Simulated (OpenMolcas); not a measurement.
# TlI (thallium iodide): RI-MP2/def2-QZVP (RICD fitting, core potential)

What is the energy change on altering one bond length of TlI (thallium iodide) at RI-MP2/def2-QZVP (RICD fitting, core potential)? 

The results are computed with OpenMolcas 26.06.

**1. The structure to begin with**

The species is TlI (2 atoms), meant as a singlet with charge 0. SMILES: `[I][Tl]`. The shape comes from GFN2-xTB, which is rough for such elements, and wasn't checked as a minimum.

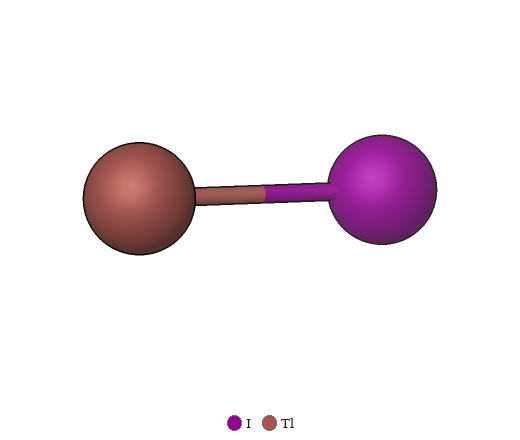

The structure, seen from a chosen angle (iodine purple, thallium brown).

**2. Energy and forces at RI-MP2/def2-QZVP (RICD fitting, core potential)**

File job.input:

```
&gateway
  baslib=$CurrDir
  coord
  2
  bohr
  I      0.00000000     0.00000000     0.00000000
  Tl     0.00000000     0.00000000     5.33669996
  basis=def2-QZVP
  group=NoSym
  ricd

&seward

&scf
  prorbitals=0

&mbpt2
  frozen=8
  grdt

&alaska
```

The basis set def2-QZVP is read from a file made from the Basis Set Exchange's data (not shown).

Launch:

```sh
$ export MOLCAS_MEM=1860
$ pymolcas job.input > job.log
```

Standard output:

```text
--- Start Module: gateway ---

                                              &GATEWAY

                       available to each process: 1.9 GB of memory, 1 thread

 Basis Set     1 Label: I.DEF2-QZVP
 Basis set is read from library:.
 basistype.tbl is not found

 Basis Set     2 Label: TL.DEF2-QZVP
 Basis set is read from library:.
 basistype.tbl is not found

++    Symmetry information:
      ---------------------

                    Character Table for C1

                             E
                    a        1  x, y, xy, Rz, z, xz, Ry, yz, Rx, I
--

++    Basis set information:
      ----------------------

      Basis set label: I.DEF2-QZVP....ECP.....

      Electronic valence basis set:
      ------------------
      Associated Effective Charge  25.000000 au
      Associated Actual Charge     53.000000 au
      Nuclear Model: Point charge

      Shell  nPrim  nBasis  Cartesian Spherical Contaminant
         s      17       7        X
         p      14       6        X
         d      11       4                 X
         f       4       4                 X
         g       1       1                 X

      Pseudo Potential specification:
      =======================================

      Number of Core Electrons:  28

      Potential  nTerms
           H       4
         s-H       7
         p-H       8
         d-H      10

      Effective Core Potential specification:
      =======================================

      Basis set label: TL.DEF2-QZVP....ECP.....

      Electronic valence basis set:
      ------------------
      Associated Effective Charge  21.000000 au
      Associated Actual Charge     81.000000 au
      Nuclear Model: Point charge

      Shell  nPrim  nBasis  Cartesian Spherical Contaminant
         s      17       7        X
         p      14       6        X
         d      10       4                 X
         f       4       4                 X
         g       1       1                 X

      Pseudo Potential specification:
      =======================================

      Number of Core Electrons:  60

      Potential  nTerms
           H       4
         s-H       6
         p-H       8
         d-H       8

      Effective Core Potential specification:
      =======================================
--

++    Molecular structure info:
      -------------------------

                    ************************************************
                    **** Cartesian Coordinates / bohr, angstrom ****
                    ************************************************

     Center  Label                x              y              z                     x              y              z
        1      I1               0.000000       0.000000       0.000000              0.000000       0.000000       0.000000
        2      TL2              0.000000       0.000000       5.336700              0.000000       0.000000       2.824060
--

            Nuclear Potential Energy             98.37540127 au

--- Stop Module: gateway /rc=_RC_ALL_IS_WELL_ ---
--- Module gateway spent 3 seconds ---

--- Start Module: seward ---

                                              &SEWARD

                       available to each process: 1.9 GB of memory, 1 thread

               SEWARD will generate:
                  Multipole Moment integrals up to order  2
                  Kinetic Energy integrals
                  Nuclear Attraction integrals (point charge)
                  One-Electron Hamiltonian integrals modified with ECP contributions
                  Velocity integrals
                  Pseudo Potential integrals
                  Orbital angular momentum around (  0.0000   0.0000   3.2960 )
                  Velocity quadrupole around (  0.0000   0.0000   3.2960 )
                  RI decomposed two-electron repulsion integrals stored Cholesky style
                   - acCD auxiliary basis
                   - CD Threshold:   1.00E-04

                   Integrals are discarded if absolute value <: 1.00E-14
                   Integral cutoff threshold is set to       <: 1.00E-16

            Nuclear Potential Energy             98.37540127 au

      Basis set specifications :
      Symmetry species         a
      Basis functions          164

--- Stop Module: seward /rc=_RC_ALL_IS_WELL_ ---
--- Module seward spent 2 seconds ---

--- Start Module: scf ---

                                                &SCF

                       available to each process: 1.9 GB of memory, 1 thread

++    Input section:
      --------------

      Header of the integral files:

      Cartesian coordinates in angstrom:
      -----------------------------------------------------
      No.  Label        X            Y            Z
      -----------------------------------------------------
       1   I1         0.00000000   0.00000000   0.00000000
       2   TL2        0.00000000   0.00000000   2.82406000
      -----------------------------------------------------
      Nuclear repulsion energy =   98.37540127
--

++    Orbital specifications:
      -----------------------

      Symmetry species               1
                                     a
      Frozen orbitals                0
      Occupied orbitals             23
      Secondary orbitals           141
      Deleted orbitals               0
      Total number of orbitals     164
      Number of basis functions    164
--

      Molecular charge                           0.000

++    Optimization specifications:
      ----------------------------

      SCF Algorithm: LK-RI/DF
      LK screening threshold:                     4.50E-02
      Local-Exchange (LK) algorithm.
       - the density matrix is decomposed
      The actual AO density is used
      Number of density matrices in core                 5
      Maximum number of NDDO SCF iterations            400
      Maximum number of HF SCF iterations              400
      Threshold for SCF energy change             1.00E-09
      Threshold for density matrix                1.00E-04
      Threshold for Fock matrix                   1.50E-04
      Threshold for linear dependence             1.00E-09
      Threshold at which DIIS is turned on        1.50E-01
      Maximum depth in the DIIS procedure                5
      Maximum depth in the BFGS Hessian update          30
      Threshold at which QNR/C2DIIS is turned on  7.50E-02
      Threshold for Norm(delta) (QNR/C2DIIS)      1.00E-03
      All orbitals punched on: SCFORB
--

      Input vectors read from INPORB
      Orbital file label: *Guess orbitals

++ Convergence information
                                   SCF        iterations: Energy and convergence statistics

Iter     Tot. SCF        One-elec.       Two-elec.     Energy      Max Dij or  Max Fij      DNorm      TNorm      AccCon     Time
         Energy          Energy          Energy        Change      Delta Norm                                                in Sec.
   1  -394.551110030  -934.228537854   441.302026558   0.00E+00    5.81E-01*   1.54E+01*    4.75E+01   2.78E+02   None         0.
   2  -468.151115644 -1021.058440936   454.531924025  -7.36E+01*   7.47E-02*   4.69E-01*    9.26E+00   2.81E+02   EDIIS        0.
   3  -468.252857482 -1014.272445069   447.644186321  -1.02E-01*   5.15E-02*   3.44E-02*    8.66E+00   2.79E+02   c2DIIS       0.
   4  -468.261586997 -1017.830716131   451.193727868  -8.73E-03*   6.05E-02*   1.71E-02*    8.76E+00   2.80E+02   QNRc2DIIS    0.
   5  -468.264192709 -1015.873498940   449.233904966  -2.61E-03*   2.59E-02*   1.48E-02*    8.70E+00   2.79E+02   QNRc2DIIS    0.
   6  -468.267333214 -1016.551311822   449.908577342  -3.14E-03*   3.34E-03*   1.14E-03*    8.72E+00   2.79E+02   QNRc2DIIS    0.
   7  -468.267351338 -1016.639305875   449.996553272  -1.81E-05*   2.47E-03*   5.32E-04*    8.72E+00   2.79E+02   QNRc2DIIS    0.
   8  -468.267356748 -1016.611491601   449.968733587  -5.41E-06*   2.62E-04    7.02E-05     8.72E+00   2.79E+02   QNRc2DIIS    0.
   9  -468.267356889 -1016.610200392   449.967442237  -1.42E-07*   9.06E-05    2.59E-05     8.72E+00   2.79E+02   QNRc2DIIS    0.
  10  -468.267356908 -1016.610714026   449.967955851  -1.90E-08*   4.21E-05    6.61E-06     8.72E+00   2.79E+02   QNRc2DIIS    0.
  11  -468.267356910 -1016.610835739   449.968077564  -1.26E-09*   7.82E-06    2.05E-06     8.72E+00   2.79E+02   QNRc2DIIS    0.
  12  -468.267356910 -1016.610809927   449.968051751  -6.42E-11    1.86E-06    7.60E-07     8.72E+00   2.79E+02   QNRc2DIIS    0.

       Convergence after  12 Iterations
--

 *****************************************************************************************************************************
 *                                             SCF/KS-DFT Program, Final results                                             *
 *                                                       Final Results                                                       *
 *****************************************************************************************************************************

::    Total SCF energy                               -468.2673569097
      One-electron energy                           -1016.6108099266
      Two-electron energy                             449.9680517511
      Nuclear repulsion energy                         98.3754012658
      Kinetic energy (interpolated)                   170.3691255483
      Virial theorem                                    2.7485458730
      Total spin, S(S+1)                                0.0000000000
      Total spin, S                                     0.0000000000
      Max non-diagonal density matrix element           0.0000010660
      Max non-diagonal Fock matrix element              0.0000001860

      No orbitals printed

++    Molecular charges:
      ------------------

      Mulliken charges per centre
      ---------------------------

                I1      TL2
      Total   25.5006 20.4994

      N-E     -0.5006  0.5006

      Total electronic charge=   46.000000

      Total            charge=   -0.000000
--

++    Molecular properties:
      ---------------------

      Charge (e):
                      =   -0.0000
      Dipole Moment (debye):
      Origin of the operator (angstrom)=    0.0000    0.0000    1.7442
                   X= -1.3143E-13               Y=  2.4346E-13               Z=  4.8083E+00           Total=  4.8083E+00
      Quadrupole Moment (debye*angstrom):
      Origin of the operator (angstrom)=    0.0000    0.0000    1.7442
                  XX= -5.2340E+01              XY=  2.3487E-14              XZ=  1.3043E-13              YY= -5.2340E+01
                  YZ= -7.4200E-14              ZZ= -5.8473E+01
      In traceless form (debye*angstrom)
                  XX=  3.0662E+00              XY=  3.5231E-14              XZ=  1.9564E-13              YY=  3.0662E+00
                  YZ= -1.1130E-13              ZZ= -6.1323E+00
--

--- Stop Module: scf /rc=_RC_ALL_IS_WELL_ ---
--- Module scf spent 3 seconds ---

--- Start Module: mbpt2 ---

                                               &MBPT2

                       available to each process: 1.9 GB of memory, 1 thread

WARNING!
Default frozen orbitals as non valence orbitals is overwritten by user input.
Default values:   0

      Cartesian coordinates in angstrom:
      -----------------------------------------------------
      No.  Label        X            Y            Z
      -----------------------------------------------------
       1   I1         0.00000000   0.00000000   0.00000000
       2   TL2        0.00000000   0.00000000   2.82406000
      -----------------------------------------------------
      Nuclear repulsion energy =   98.37540127

      Contents of RUNFILE file:
      -------------------------

      Symmetry species                           1
                                                 a
      Number of basis functions                164
      Frozen occupied orbitals                   8
      Active occupied orbitals                  15
      Active external orbitals                 141
      Deleted external orbitals                  0

      Reference numbers of frozen occupied orbitals according to the original input sequence
      symmetry species 1                        1  2  3  4  5  6  7  8

      Energies of the active occupied orbitals

      symmetry species 1                    -2.230581     -2.229320     -2.229320     -2.226807     -2.226807
                                            -0.889816     -0.878220     -0.878220     -0.873219     -0.873219
                                            -0.825493     -0.498604     -0.342233     -0.342233     -0.323939

      Energies of the active external orbitals

      symmetry species 1                     0.009182      0.009182      0.043042      0.089457      0.089457
                                             0.098854      0.126843      0.163734      0.163734      0.177111
                                             0.196428      0.196428      0.250804      0.250804      0.267664
                                             0.319902      0.329774      0.329774      0.373147      0.373147
                                             0.380103      0.400864      0.400864      0.531087      0.549924
                                             0.549924      0.561685      0.561685      0.564622      0.581652
                                             0.581652      0.589516      0.589516      0.663765      0.696755
                                             0.696755      0.821251      0.849638      0.849638      0.895948
                                             0.895948      0.931995      0.960485      0.960485      1.024216
                                             1.045847      1.045847      1.080522      1.080522      1.142289
                                             1.142289      1.205699      1.288773      1.318209      1.318209
                                             1.374006      1.374006      1.399395      1.399395      1.425184
                                             1.425184      1.452044      1.562895      1.577076      1.577076
                                             1.589829      1.589829      1.591691      1.591691      1.595987
                                             1.595987      1.655228      1.660553      1.660553      1.678104
                                             1.678104      1.707277      1.707277      1.738577      1.738577
                                             1.859777      1.893468      1.893468      2.149545      2.149545
                                             2.152489      2.152489      2.176014      2.248053      2.248053
                                             2.295885      2.486916      2.486916      2.568117      2.985791
                                             2.985791      3.061593      3.061593      3.152211      3.271296
                                             3.271296      3.295648      3.295648      3.307027      3.395177
                                             3.395177      3.504556      3.504556      3.658392      3.785307
                                             3.785307      3.816832      3.816832      3.858929      3.922896
                                             3.922896      4.154659      8.394759      8.394759      8.411952
                                             8.411952      8.462471      8.462471      8.571968     11.965201
                                            12.293980     12.293980     12.310400     12.310400     12.366979
                                            12.366979     12.418568     14.949959     32.395240     32.395240
                                            32.790545     40.403070     40.403070     40.445015     79.328673
                                            80.224055

      ********************************************************************************************************
      *                                               Results                                                *
      ********************************************************************************************************

       SCF energy                           =     -468.2673569097 a.u.
       Second-order correlation energy      =       -1.1101763878 a.u.
       ( Opposite-Spin contribution         =       -0.7071034656 )

       Total energy                         =     -469.3775332976 a.u.

       Reference weight ( Cref**2 )         =        0.79156

::    Total MBPT2 energy                             -469.3775332976

++    Molecular properties:
      ---------------------

      Charge (e):
                      =   -0.0000
      Dipole Moment (debye):
      Origin of the operator (angstrom)=    0.0000    0.0000    1.7442
                   X= -1.2501E-13               Y=  2.2744E-13               Z=  4.9669E+00           Total=  4.9669E+00
      Quadrupole Moment (debye*angstrom):
      Origin of the operator (angstrom)=    0.0000    0.0000    1.7442
                  XX= -5.2027E+01              XY=  7.2850E-07              XZ=  1.4158E-13              YY= -5.2027E+01
                  YZ= -9.2125E-14              ZZ= -5.6051E+01
      In traceless form (debye*angstrom)
                  XX=  2.0120E+00              XY=  1.0927E-06              XZ=  2.1237E-13              YY=  2.0120E+00
                  YZ= -1.3819E-13              ZZ= -4.0240E+00
--

       Zeroth-order energy (E0)             =      -18.2993051586 a.u.

       Shanks-type energy S1(E)             =     -469.3802791369 a.u.

--- Stop Module: mbpt2 /rc=_RC_ALL_IS_WELL_ ---
--- Module mbpt2 spent 55 seconds ---

--- Start Module: alaska ---

                                              &ALASKA

                       available to each process: 1.9 GB of memory, 1 thread

                     Threshold for contributions to the gradient: 1.000E-07

                    ********************************************
                    * Symmetry Adapted Cartesian Displacements *
                    ********************************************

           Irreducible representation : a
           Basis function(s) of irrep: x, y, xy, Rz, z, xz, Ry, yz, Rx, I

 Basis Label        Type   Center Phase
   1   I1           x         1     1
   2   I1           y         1     1
   3   I1           z         1     1
   4   TL2          x         2     1
   5   TL2          y         2     1
   6   TL2          z         2     1

                     No automatic utilization of translational and rotational invariance of the energy is employed.

 RI-ERI gradients!

 **************************************************
 *              Molecular gradients               *
 **************************************************

  Irreducible representation: a
 ------------------------------------------------------------------------------------------
                              X                       Y                       Z
 ------------------------------------------------------------------------------------------
  I1                3.38718570032296E-16   -1.33297002702828E-15   -2.25293431487117E-03
  TL2              -3.38718570028156E-16    1.33297002704426E-15    2.25293431455498E-03
 ------------------------------------------------------------------------------------------

--- Stop Module: alaska /rc=_RC_ALL_IS_WELL_ ---
--- Module alaska spent 9 seconds ---

.##################.
.# Happy landing! #.
.##################.

    Timing: Wall=75.79 User=67.91 System=7.81
```

Run time: 76 s. Hardware: 1 thread of AMD EPYC 9R45 (Zen 5), shared host; peak memory 0.71 GiB.

(Part 1 of 2 ends here.)
